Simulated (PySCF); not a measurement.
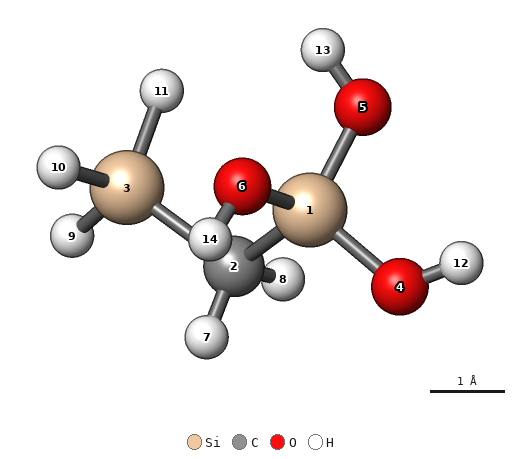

Fig. 1: The input geometry (ball-and-stick view, seen at a tilt; atoms are numbered from 1 in the order of the input).

Geometry relaxation of CH₈O₃Si₂ (part 1 of 2)

- system: CH₈O₃Si₂, SMILES O[Si](O)(O)C[SiH3]
- method: PBE0-D3(BJ)/def2-SVP geometry optimisation, gas phase (PySCF 2.14.0)

Log
```
step   0  E = -846.81119986  max force = 0.040858
step   1  E = -846.81900080  max force = 0.003306
step   2  E = -846.81920419  max force = 0.001514
step   3  E = -846.81934212  max force = 0.001072
step   4  E = -846.81951019  max force = 0.002006
step   5  E = -846.81974723  max force = 0.003103
step   6  E = -846.81993484  max force = 0.002651
step   7  E = -846.82010801  max force = 0.001091
step   8  E = -846.82016644  max force = 0.000665
step   9  E = -846.82020871  max force = 0.000765
step  10  E = -846.82025963  max force = 0.000944
step  11  E = -846.82031212  max force = 0.001005
step  12  E = -846.82036577  max force = 0.000747
step  13  E = -846.82040102  max force = 0.000488
step  14  E = -846.82042363  max force = 0.000489
step  15  E = -846.82045319  max force = 0.000781
step  16  E = -846.82049892  max force = 0.001055
step  17  E = -846.82055305  max force = 0.001239
step  18  E = -846.82056355  max force = 0.001109
step  19  E = -846.82059028  max force = 0.000560
step  20  E = -846.82059370  max force = 0.000219
optimisation converged
```

Trajectory as extended XYZ (Å, eV, eV/Å), 21 frames, from step=0 to step=20
```
14
Properties=species:S:1:pos:R:3:forces:R:3 step=0 energy=-23042.90645
Si    0.7451   -0.1569   -0.8286   -2.1010   1.3383  -0.4841
C    -1.0384    0.1788   -0.2054    1.6021   0.0676   0.3874
Si   -1.1917    0.2791    1.6730    0.3711  -0.1001  -0.5989
O     0.6868   -0.1741   -2.4611   -1.8278  -0.8558   0.4389
O     1.7794    1.0305   -0.4424    0.3661   0.8049  -0.3650
O     1.3395   -1.5022   -0.1991    0.7200  -1.6756   0.8060
H    -1.6828   -0.6034   -0.5709   -0.5983  -0.6786  -0.3030
H    -1.3861    1.1162   -0.6424   -0.0945   0.3333  -0.1811
H    -2.5747    0.5190    2.0695   -0.6842   0.1120   0.2326
H    -0.7229   -0.9706    2.3125    0.0701  -0.2774   0.1055
H    -0.3636    1.3814    2.2114    0.2048   0.2543   0.0840
H     1.3934    0.1640   -2.9555    1.6445   0.7280  -1.0008
H     2.0908    1.0628    0.4489    0.3721   0.0968   0.8445
H     0.9186   -2.3394   -0.3955   -0.0449  -0.1478   0.0337
14
Properties=species:S:1:pos:R:3:forces:R:3 step=1 energy=-23043.11872
Si    0.7026   -0.0684   -0.7935   -0.0849  -0.1053   0.0548
C    -1.0410    0.1007   -0.1710   -0.1205   0.1067  -0.0335
Si   -1.2313    0.1557    1.6982    0.0798   0.0006   0.0253
O     0.6161   -0.0915   -2.4410    0.0307   0.0892  -0.0943
O     1.7052    1.1745   -0.3639   -0.0697   0.0201   0.0396
O     1.3907   -1.4363   -0.1570    0.1700  -0.0152   0.0460
H    -1.6645   -0.7249   -0.5637    0.0996   0.0440  -0.0039
H    -1.4589    1.0307   -0.5980   -0.0031  -0.0414   0.0367
H    -2.6481    0.4024    2.1099    0.0034   0.0037  -0.0313
H    -0.7842   -1.1340    2.3136   -0.0154   0.0296  -0.0173
H    -0.3854    1.2578    2.2625   -0.0102  -0.0394  -0.0008
H     1.4141    0.1648   -2.9148   -0.0128  -0.0454   0.0573
H     2.0600    1.1686    0.5307   -0.0187  -0.0392  -0.0799
H     0.9544   -2.2762   -0.3170   -0.0481  -0.0080   0.0012
14
Properties=species:S:1:pos:R:3:forces:R:3 step=2 energy=-23043.12425
Si    0.6948   -0.0725   -0.7946   -0.0345  -0.0401   0.0052
C    -1.0460    0.1060   -0.1719   -0.0408   0.0457  -0.0290
Si   -1.2253    0.1542    1.6971    0.0181  -0.0072   0.0157
O     0.6163   -0.0907   -2.4434   -0.0289   0.0293  -0.0435
O     1.6866    1.1777   -0.3679   -0.0308   0.0632   0.0153
O     1.4001   -1.4314   -0.1529    0.0779  -0.0071   0.0117
H    -1.6656   -0.7177   -0.5678    0.0160  -0.0088  -0.0045
H    -1.4638    1.0366   -0.5940    0.0067  -0.0084   0.0104
H    -2.6407    0.4092    2.1063   -0.0023   0.0078  -0.0079
H    -0.7886   -1.1410    2.3031   -0.0049  -0.0041  -0.0009
H    -0.3708    1.2436    2.2675    0.0066  -0.0119   0.0006
H     1.4230    0.1574   -2.9052    0.0242  -0.0303   0.0244
H     2.0465    1.1658    0.5231    0.0215  -0.0232  -0.0091
H     0.9634   -2.2732   -0.3044   -0.0287  -0.0048   0.0116
14
Properties=species:S:1:pos:R:3:forces:R:3 step=3 energy=-23043.12801
Si    0.6869   -0.0695   -0.7967    0.0160   0.0271  -0.0083
C    -1.0527    0.1136   -0.1749    0.0198  -0.0321  -0.0180
Si   -1.2209    0.1452    1.6953   -0.0227  -0.0107   0.0008
O     0.6147   -0.0937   -2.4468   -0.0484  -0.0077   0.0072
O     1.6660    1.1931   -0.3760   -0.0164   0.0551  -0.0007
O     1.4106   -1.4159   -0.1441   -0.0017   0.0019  -0.0168
H    -1.6708   -0.7076   -0.5755   -0.0293  -0.0216  -0.0046
H    -1.4676    1.0472   -0.5901    0.0029   0.0175  -0.0032
H    -2.6325    0.4173    2.1062    0.0009   0.0081   0.0102
H    -0.8030   -1.1633    2.2844   -0.0053  -0.0156   0.0027
H    -0.3476    1.2123    2.2763    0.0138   0.0041   0.0012
H     1.4354    0.1318   -2.8946    0.0381  -0.0192  -0.0108
H     2.0422    1.1728    0.5074    0.0378  -0.0148   0.0193
H     0.9690   -2.2592   -0.2759   -0.0057   0.0078   0.0212
14
Properties=species:S:1:pos:R:3:forces:R:3 step=4 energy=-23043.13258
Si    0.6779   -0.0561   -0.7996    0.0625   0.0940  -0.0194
C    -1.0620    0.1257   -0.1806    0.0680  -0.1031  -0.0035
Si   -1.2187    0.1236    1.6915   -0.0465  -0.0061  -0.0163
O     0.6109   -0.1029   -2.4509   -0.0324  -0.0361   0.0617
O     1.6398    1.2260   -0.3933   -0.0139   0.0247  -0.0121
O     1.4264   -1.3805   -0.1247   -0.0750   0.0146  -0.0376
H    -1.6811   -0.6895   -0.5908   -0.0526  -0.0165  -0.0116
H    -1.4709    1.0666   -0.5828   -0.0067   0.0342  -0.0067
H    -2.6209    0.4287    2.1110    0.0041   0.0070   0.0233
H    -0.8385   -1.2101    2.2477   -0.0089  -0.0232   0.0053
H    -0.3101    1.1482    2.2922    0.0160   0.0139   0.0013
H     1.4512    0.0767   -2.8836    0.0246  -0.0101  -0.0428
H     2.0508    1.1923    0.4739    0.0433  -0.0082   0.0306
H     0.9749   -2.2248   -0.2150    0.0176   0.0149   0.0279
14
Properties=species:S:1:pos:R:3:forces:R:3 step=5 energy=-23043.13903
Si    0.6672   -0.0228   -0.8030    0.0986   0.1596  -0.0387
C    -1.0753    0.1482   -0.1914    0.0969  -0.1558   0.0209
Si   -1.2202    0.0758    1.6815   -0.0536   0.0082  -0.0342
O     0.6041   -0.1264   -2.4538    0.0218  -0.0741   0.1250
O     1.6013    1.2917   -0.4296   -0.0130  -0.0180  -0.0150
O     1.4529   -1.3034   -0.0811   -0.1502   0.0185  -0.0523
H    -1.6988   -0.6511   -0.6252   -0.0535   0.0019  -0.0282
H    -1.4724    1.1051   -0.5649   -0.0207   0.0424   0.0032
H    -2.5992    0.4458    2.1245    0.0071   0.0023   0.0313
H    -0.9213   -1.3044    2.1707   -0.0122  -0.0252   0.0063
H    -0.2446    1.0110    2.3201    0.0122   0.0186   0.0019
H     1.4680   -0.0379   -2.8697   -0.0154   0.0061  -0.0754
H     2.0834    1.2364    0.3994    0.0367  -0.0005   0.0301
H     0.9847   -2.1441   -0.0825    0.0452   0.0161   0.0252
14
Properties=species:S:1:pos:R:3:forces:R:3 step=6 energy=-23043.14414
Si    0.6648    0.0088   -0.8037    0.0838   0.1307  -0.0434
C    -1.0809    0.1656   -0.1990    0.0697  -0.1165   0.0279
Si   -1.2253    0.0343    1.6715   -0.0333   0.0139  -0.0323
O     0.6001   -0.1513   -2.4503    0.0602  -0.0775   0.1271
O     1.5829    1.3429   -0.4580   -0.0143  -0.0347  -0.0133
O     1.4675   -1.2392   -0.0434   -0.1363   0.0064  -0.0388
H    -1.7086   -0.6169   -0.6575   -0.0264   0.0177  -0.0351
H    -1.4702    1.1366   -0.5448   -0.0253   0.0303   0.0179
H    -2.5824    0.4517    2.1392    0.0055  -0.0014   0.0228
H    -0.9935   -1.3779    2.1057   -0.0072  -0.0147   0.0039
H    -0.2022    0.8960    2.3389    0.0021   0.0147   0.0038
H     1.4683   -0.1294   -2.8673   -0.0434   0.0201  -0.0662
H     2.1189    1.2745    0.3368    0.0176   0.0015   0.0162
H     0.9904   -2.0718    0.0271    0.0471   0.0096   0.0095
14
Properties=species:S:1:pos:R:3:forces:R:3 step=7 energy=-23043.14885
Si    0.6713    0.0274   -0.8021    0.0221   0.0125  -0.0248
C    -1.0773    0.1727   -0.2006    0.0085  -0.0061   0.0146
Si   -1.2326    0.0150    1.6672    0.0052  -0.0080  -0.0137
O     0.5984   -0.1691   -2.4427    0.0533  -0.0332   0.0561
O     1.5899    1.3638   -0.4698   -0.0129  -0.0312  -0.0081
O     1.4673   -1.2129   -0.0260   -0.0335   0.0127   0.0055
H    -1.7065   -0.5981   -0.6777    0.0094   0.0231  -0.0255
H    -1.4666    1.1513   -0.5287   -0.0147   0.0023   0.0228
H    -2.5817    0.4447    2.1469    0.0001  -0.0006   0.0001
H    -1.0255   -1.4090    2.0791   -0.0008   0.0041   0.0025
H    -0.1976    0.8514    2.3503   -0.0065   0.0025   0.0004
H     1.4546   -0.1628   -2.8842   -0.0427   0.0241  -0.0170
H     2.1448    1.2921    0.3124   -0.0048  -0.0019  -0.0071
H     0.9911   -2.0425    0.0710    0.0174  -0.0006  -0.0058
14
Properties=species:S:1:pos:R:3:forces:R:3 step=8 energy=-23043.15044
Si    0.6763    0.0299   -0.8001   -0.0163  -0.0338  -0.0088
C    -1.0728    0.1750   -0.1988   -0.0171   0.0342   0.0037
Si   -1.2368    0.0104    1.6670    0.0138  -0.0175   0.0005
O     0.5970   -0.1762   -2.4376    0.0194  -0.0151   0.0013
O     1.5994    1.3631   -0.4734   -0.0006  -0.0057  -0.0019
O     1.4662   -1.2110   -0.0212    0.0170   0.0153   0.0275
H    -1.7017   -0.5902   -0.6855    0.0141   0.0151  -0.0144
H    -1.4638    1.1560   -0.5194    0.0017  -0.0064   0.0168
H    -2.5880    0.4362    2.1446   -0.0024  -0.0007  -0.0078
H    -1.0289   -1.4139    2.0780    0.0017   0.0074   0.0016
H    -0.2079    0.8494    2.3566   -0.0051  -0.0030  -0.0016
H     1.4420   -0.1549   -2.8984   -0.0173   0.0211   0.0050
H     2.1539    1.2933    0.3094   -0.0072  -0.0031  -0.0125
H     0.9950   -2.0431    0.0740   -0.0017  -0.0078  -0.0095
14
Properties=species:S:1:pos:R:3:forces:R:3 step=9 energy=-23043.15159
Si    0.6787    0.0338   -0.7983   -0.0302  -0.0394   0.0053
C    -1.0703    0.1820   -0.1975   -0.0245   0.0361  -0.0027
Si   -1.2409   -0.0021    1.6653    0.0094  -0.0127   0.0086
O     0.5946   -0.1870   -2.4325   -0.0116  -0.0168  -0.0303
O     1.6032    1.3680   -0.4839    0.0095   0.0187  -0.0014
O     1.4691   -1.1994   -0.0087    0.0301   0.0064   0.0320
H    -1.6998   -0.5737   -0.6979    0.0071   0.0059  -0.0051
H    -1.4591    1.1678   -0.5054    0.0144  -0.0031   0.0096
H    -2.5917    0.4261    2.1423   -0.0032  -0.0027  -0.0077
H    -1.0418   -1.4306    2.0654    0.0051   0.0039  -0.0008
H    -0.2115    0.8267    2.3662   -0.0033  -0.0039  -0.0001
H     1.4311   -0.1538   -2.9068    0.0080   0.0194   0.0134
H     2.1650    1.2997    0.2937   -0.0031  -0.0028  -0.0080
H     1.0030   -2.0334    0.0929   -0.0076  -0.0091  -0.0127
14
Properties=species:S:1:pos:R:3:forces:R:3 step=10 energy=-23043.15297
Si    0.6804    0.0368   -0.7958   -0.0250  -0.0166   0.0200
C    -1.0678    0.1933   -0.1945   -0.0172   0.0143  -0.0076
Si   -1.2464   -0.0201    1.6639   -0.0011  -0.0045   0.0110
O     0.5919   -0.2026   -2.4264   -0.0419  -0.0238  -0.0485
O     1.6072    1.3735   -0.5005    0.0117   0.0337  -0.0039
O     1.4733   -1.1850    0.0090    0.0244  -0.0030   0.0255
H    -1.6992   -0.5483   -0.7128   -0.0080  -0.0023   0.0053
H    -1.4501    1.1865   -0.4850    0.0242   0.0063  -0.0002
H    -2.5985    0.4068    2.1387   -0.0023  -0.0058  -0.0032
H    -1.0547   -1.4543    2.0460    0.0065  -0.0027  -0.0034
H    -0.2188    0.7955    2.3821   -0.0006  -0.0018   0.0016
H     1.4192   -0.1443   -2.9130    0.0322   0.0146   0.0159
H     2.1778    1.3095    0.2708    0.0054  -0.0025   0.0013
H     1.0153   -2.0232    0.1127   -0.0082  -0.0059  -0.0138
14
Properties=species:S:1:pos:R:3:forces:R:3 step=11 energy=-23043.15440
Si    0.6806    0.0426   -0.7929   -0.0053   0.0114   0.0269
C    -1.0664    0.2093   -0.1907   -0.0033  -0.0116  -0.0091
Si   -1.2530   -0.0451    1.6616   -0.0093   0.0043   0.0079
O     0.5893   -0.2227   -2.4194   -0.0517  -0.0268  -0.0456
O     1.6087    1.3844   -0.5231    0.0040   0.0293  -0.0067
O     1.4785   -1.1636    0.0315    0.0082  -0.0078   0.0128
H    -1.7025   -0.5134   -0.7292   -0.0208  -0.0043   0.0106
H    -1.4366    1.2129   -0.4593    0.0251   0.0144  -0.0055
H    -2.6057    0.3788    2.1374   -0.0016  -0.0084   0.0025
H    -1.0708   -1.4881    2.0133    0.0064  -0.0075  -0.0051
H    -0.2252    0.7489    2.4029   -0.0001   0.0020   0.0036
H     1.4103   -0.1387   -2.9124    0.0403   0.0078   0.0123
H     2.1934    1.3253    0.2377    0.0117  -0.0016   0.0086
H     1.0291   -2.0064    0.1377   -0.0037  -0.0012  -0.0132
14
Properties=species:S:1:pos:R:3:forces:R:3 step=12 energy=-23043.15586
Si    0.6800    0.0508   -0.7892    0.0166   0.0282   0.0208
C    -1.0654    0.2298   -0.1850    0.0123  -0.0293  -0.0071
Si   -1.2611   -0.0751    1.6589   -0.0109   0.0079   0.0010
O     0.5867   -0.2464   -2.4112   -0.0384  -0.0154  -0.0240
O     1.6095    1.3986   -0.5497   -0.0093   0.0097  -0.0044
O     1.4838   -1.1382    0.0556   -0.0095  -0.0041  -0.0005
H    -1.7098   -0.4691   -0.7445   -0.0257   0.0004   0.0100
H    -1.4176    1.2461   -0.4278    0.0179   0.0163  -0.0054
H    -2.6160    0.3387    2.1378   -0.0012  -0.0093   0.0056
H    -1.0851   -1.5284    1.9689    0.0045  -0.0081  -0.0044
H    -0.2357    0.6933    2.4292   -0.0013   0.0056   0.0039
H     1.4040   -0.1342   -2.9055    0.0297  -0.0036   0.0051
H     2.2116    1.3449    0.1979    0.0127  -0.0004   0.0090
H     1.0447   -1.9868    0.1595    0.0024   0.0022  -0.0096
```

The PBE0-D3(BJ)/def2-SVP geometry optimisation behind this (14 atoms in its input) took 3 min (wall time) on one thread of Intel Xeon Platinum 8488C, with a peak memory of 0.77 GiB. The host was shared with other jobs.
